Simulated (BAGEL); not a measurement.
**HF/3-21G (density fitting with qzvpp-jkfit) run of C2H7BF− (SMILES C[BH-](C)F)**

Aim: the vertical singlet–triplet gap of C2H7BF− at HF/3-21G (density fitting with qzvpp-jkfit), from 2 runs. 

The results are computed with BAGEL 1.2.2.

2 further runs of the same task are left out: 1 that didn't finish, 1 set aside as unsound or not needed. Runs told in other sessions of the task aren't counted.

### 1 The system as given

The species is C2H7BF− (11 atoms), meant as a singlet with charge -1. SMILES: `C[BH-](C)F`. The coordinates come from a GFN2-xTB relaxation.

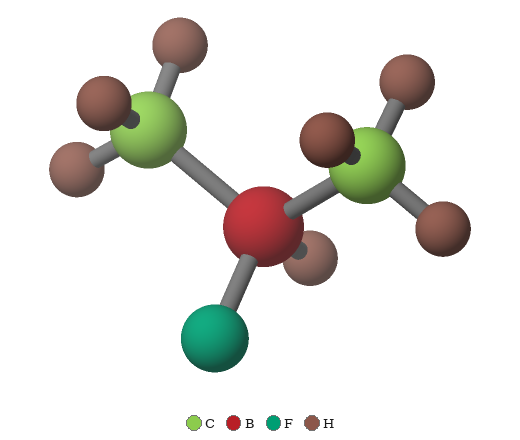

The structure, seen from a chosen angle (carbon green, boron red, fluorine teal, hydrogen brown).

### 2 The energy at HF/3-21G (density fitting with qzvpp-jkfit)

File job.json:

```json
{ "bagel": [

{
  "title": "molecule",
  "basis": "3-21g",
  "df_basis": "qzvpp-jkfit",
  "angstrom": "true",
  "geometry": [
    { "atom": "C", "xyz": [   -0.857260,    0.932850,   -0.555110 ] },
    { "atom": "B", "xyz": [   -0.294380,   -0.569160,   -0.174950 ] },
    { "atom": "C", "xyz": [    1.063530,   -0.462230,    0.753000 ] },
    { "atom": "F", "xyz": [    0.044710,   -1.265440,   -1.414620 ] },
    { "atom": "H", "xyz": [   -1.741010,    0.889550,   -1.196270 ] },
    { "atom": "H", "xyz": [   -1.137890,    1.489730,    0.342360 ] },
    { "atom": "H", "xyz": [   -0.108420,    1.527150,   -1.083330 ] },
    { "atom": "H", "xyz": [   -1.156280,   -1.238910,    0.380440 ] },
    { "atom": "H", "xyz": [    1.853760,    0.104190,    0.255290 ] },
    { "atom": "H", "xyz": [    1.476770,   -1.445540,    0.990730 ] },
    { "atom": "H", "xyz": [    0.856450,    0.037810,    1.702470 ] }
  ]
},
{ "title": "hf", "charge": -1 },
{ "title": "print", "file": "orbitals.molden", "orbitals": "true" }

]}
```

Started as:

```bash
$ BAGEL_NUM_THREADS=1 BAGEL job.json > job.out
```

The log of the run:

```text
* using 1 threads per process

  ===============================================================
  ===============================================================

  *** Geometry ***

  { "atom" : "C", "xyz" : [     -1.619987,      1.762831,     -1.049006 ] },
  { "atom" : "B", "xyz" : [     -0.556298,     -1.075557,     -0.330608 ] },
  { "atom" : "C", "xyz" : [      2.009780,     -0.873488,      1.422964 ] },
  { "atom" : "F", "xyz" : [      0.084490,     -2.391335,     -2.673244 ] },
  { "atom" : "H", "xyz" : [     -3.290032,      1.681006,     -2.260623 ] },
  { "atom" : "H", "xyz" : [     -2.150300,      2.815182,      0.646967 ] },
  { "atom" : "H", "xyz" : [     -0.204884,      2.885895,     -2.047197 ] },
  { "atom" : "H", "xyz" : [     -2.185053,     -2.341201,      0.718927 ] },
  { "atom" : "H", "xyz" : [      3.503099,      0.196891,      0.482428 ] },
  { "atom" : "H", "xyz" : [      2.790691,     -2.731675,      1.872208 ] },
  { "atom" : "H", "xyz" : [      1.618456,      0.071451,      3.217202 ] },

  Number of auxiliary basis functions:      428

  Since a DF basis is specified, we compute 2- and 3-index integrals:
    o Being stored without compression. Storage requirement is 0.009 GB

  Number of basis functions:       50
  Number of electrons      :       33

    * METHOD: MOLECULE                             0.12

  *** RHF ***

  === Nuclear Repulsion ===
   116.3918192893

      * DIIS with orbital gradients will be used.

  === RHF iteration (3-21g) ===
      0       -202.71959239          0.02851942           0.02
      1       -202.85940657          0.01202171           0.02
      2       -202.88600477          0.00190808           0.02
      3       -202.88694505          0.00055319           0.02
      4       -202.88701584          0.00008016           0.02
      5       -202.88701822          0.00001817           0.02
      6       -202.88701837          0.00000626           0.02
      7       -202.88701839          0.00000110           0.02
      8       -202.88701839          0.00000027           0.02
      9       -202.88701839          0.00000008           0.02
     10       -202.88701839          0.00000003           0.02
     11       -202.88701839          0.00000001           0.02
    * SCF iteration converged.

    * Permanent dipole moment:
           (   -0.335485,    -0.554502,    -0.096265) a.u.

    * METHOD: HF                                   0.35

    * METHOD: PRINT                                0.00

  ===============================================================
```

Run time: 0.64 s. Hardware: 1 thread of Arm Neoverse V2, shared host.

### 3 The triplet, same level

File input.json:

```json
{ "bagel" : [

{
  "title" : "molecule",
  "basis" : "3-21g",
  "df_basis" : "qzvpp-jkfit",
  "angstrom" : true,
  "geometry" : [
    { "atom" : "C", "xyz" : [   -0.857260,    0.932850,   -0.555110 ] },
    { "atom" : "B", "xyz" : [   -0.294380,   -0.569160,   -0.174950 ] },
    { "atom" : "C", "xyz" : [    1.063530,   -0.462230,    0.753000 ] },
    { "atom" : "F", "xyz" : [    0.044710,   -1.265440,   -1.414620 ] },
    { "atom" : "H", "xyz" : [   -1.741010,    0.889550,   -1.196270 ] },
    { "atom" : "H", "xyz" : [   -1.137890,    1.489730,    0.342360 ] },
    { "atom" : "H", "xyz" : [   -0.108420,    1.527150,   -1.083330 ] },
    { "atom" : "H", "xyz" : [   -1.156280,   -1.238910,    0.380440 ] },
    { "atom" : "H", "xyz" : [    1.853760,    0.104190,    0.255290 ] },
    { "atom" : "H", "xyz" : [    1.476770,   -1.445540,    0.990730 ] },
    { "atom" : "H", "xyz" : [    0.856450,    0.037810,    1.702470 ] }
  ]
},
{
  "title" : "uhf",
  "charge" : -1,
  "nopen" : 2
},
{
  "title" : "print",
  "file" : "orbitals.molden",
  "orbitals" : true
}

]}
```

Started as:

```bash
$ BAGEL_NUM_THREADS=1 BAGEL input.json > input.out
```

The log of the run:

```text
* using 1 threads per process

  ===============================================================
  ===============================================================

  *** Geometry ***

  { "atom" : "C", "xyz" : [     -1.619987,      1.762831,     -1.049006 ] },
  { "atom" : "B", "xyz" : [     -0.556298,     -1.075557,     -0.330608 ] },
  { "atom" : "C", "xyz" : [      2.009780,     -0.873488,      1.422964 ] },
  { "atom" : "F", "xyz" : [      0.084490,     -2.391335,     -2.673244 ] },
  { "atom" : "H", "xyz" : [     -3.290032,      1.681006,     -2.260623 ] },
  { "atom" : "H", "xyz" : [     -2.150300,      2.815182,      0.646967 ] },
  { "atom" : "H", "xyz" : [     -0.204884,      2.885895,     -2.047197 ] },
  { "atom" : "H", "xyz" : [     -2.185053,     -2.341201,      0.718927 ] },
  { "atom" : "H", "xyz" : [      3.503099,      0.196891,      0.482428 ] },
  { "atom" : "H", "xyz" : [      2.790691,     -2.731675,      1.872208 ] },
  { "atom" : "H", "xyz" : [      1.618456,      0.071451,      3.217202 ] },

  Number of auxiliary basis functions:      428

  Since a DF basis is specified, we compute 2- and 3-index integrals:
    o Being stored without compression. Storage requirement is 0.009 GB

  Number of basis functions:       50
  Number of electrons      :       33

    * METHOD: MOLECULE                             0.12

  *** Open-shell HF ***

  === Nuclear Repulsion ===
   116.3918192893

      * DIIS with orbital gradients will be used.

  === UHF iteration (3-21g) ===
      0       -202.31438720          0.05337010           0.05
      1       -202.44958562          0.02738358           0.05
      2       -202.47645113          0.01502478           0.05
      3       -202.48672494          0.00157884           0.05
      4       -202.48741860          0.00085823           0.04
      5       -202.48777905          0.00045199           0.05
      6       -202.48809191          0.00026484           0.04
      7       -202.48820290          0.00028950           0.04
      8       -202.48806003          0.00023767           0.04
      9       -202.48804253          0.00018736           0.04
[... 79 lines of this table left out ...]
     89       -202.48890905          0.00000001           0.05
     90       -202.48890905          0.00000001           0.05
     91       -202.48890905          0.00000001           0.05
     92       -202.48890905          0.00000001           0.05
    * SCF iteration converged.

    * S^2 (UHF) is 2.0223

    * Permanent dipole moment:
           (    0.840810,     1.055126,    -0.140995) a.u.

    * METHOD: UHF                                  4.19

    * METHOD: PRINT                                0.00

  ===============================================================
```

It took 4.5 s on 1 thread of Arm Neoverse V2, shared host.

### 4 Summary of results

At HF/3-21G (density fitting with qzvpp-jkfit):

| quantity | value |
| --- | --- |
| singlet: total energy | -202.88702 Eh |
| singlet: HOMO energy | -4.64 eV |
| singlet: LUMO energy | 12.81 eV |
| singlet: HOMO–LUMO gap (to an unbound level, set by the basis) | 17.45 eV |
| triplet: total energy | -202.48891 Eh |
| triplet: ⟨S²⟩ | 2.022 |
| vertical energy of the triplet above the singlet | 10.833 eV |

What this shows: At this shape the triplet lies 10.83 eV (250 kcal/mol) above the singlet. For an anion a state so high probably lies above electron detachment.
